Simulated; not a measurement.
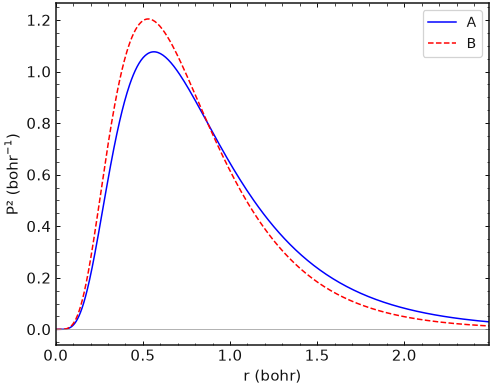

Two nuclei with the same 30 electrons, [Ar] 3d10 4s2, were computed: Ga⁺; Zn. Level of theory: scalar-relativistic Kohn-Sham, LB94 model potential, spin-unpolarised, spherical densities, finite nucleus. Computed with the in-house radial solver.

The plot shows P² of the 3d orbital in both runs (large components where relativistic).

Q: Assign A and B.

Answer: A is Zn (⟨r⟩ = 0.888 bohr, eigenvalue −17.0 eV); B is Ga⁺ (⟨r⟩ = 0.795 bohr, eigenvalue −36.0 eV). The larger nuclear charge pulls the orbital in.

Cost: of two timed runs behind this, the shorter took 1.1 s of wall time and the longer 4.6 s, on one thread (processor not recorded).
